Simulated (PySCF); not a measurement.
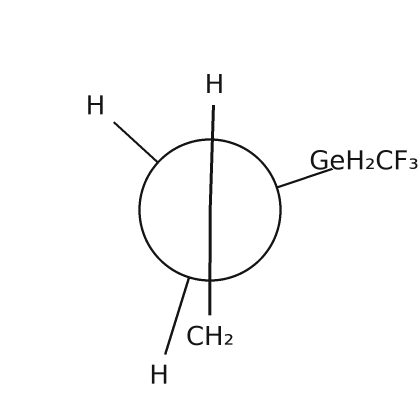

A Newman projection along the C–C bond, carbon in front; angles are drawn as computed, but eclipsed bonds slightly apart. Computed geometry: PBE0-D3(BJ)/def2-SVP optimisation. No frequency run is at hand to confirm it as a minimum.

Which molecule is it?

C4H7F3Ge, C=C[CH2][GeH2][C](F)(F)F

What is the torsion angle from the front CH2 to the back GeH2CF3? The sign is positive where the front bond must turn clockwise to cover the back bond.

−109°, anticlinal.

Run time: the PBE0-D3(BJ)/def2-SVP geometry optimisation behind this (15 atoms in its input) took 4.1 min of wall time on one thread of Arm Neoverse V1, with a peak memory of 0.68 GiB. The host was shared with other jobs.
